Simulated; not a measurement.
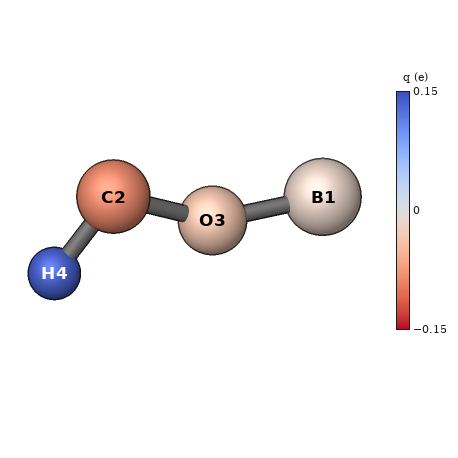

Atoms are coloured by their Mulliken charges. The computed structure is the end point of a PBE0-D4/def2-TZVP optimisation. No frequency run is at hand to confirm it as a minimum. Properties computed with RKS PBE0-D4/def2-TZVP.

Question: Which atom carries the highest charge (most positive or least negative)?

Answer: H4 (0.13 e).

Question: And the lowest?

Answer: C2 (−0.08 e).

List the Mulliken charges.

```tsv
atom	value (e)
B1	−0.02
C2	−0.08
O3	−0.03
H4	0.13
```

Mulliken values depend strongly on the basis set and can even reverse the polarity of a bond.

Time and hardware: the PBE0-D4/def2-TZVP run behind this (4 atoms in its input) took 5 s of wall time on 2 threads of Intel Xeon Platinum 8488C. The host was shared with other jobs. The program was a development build.
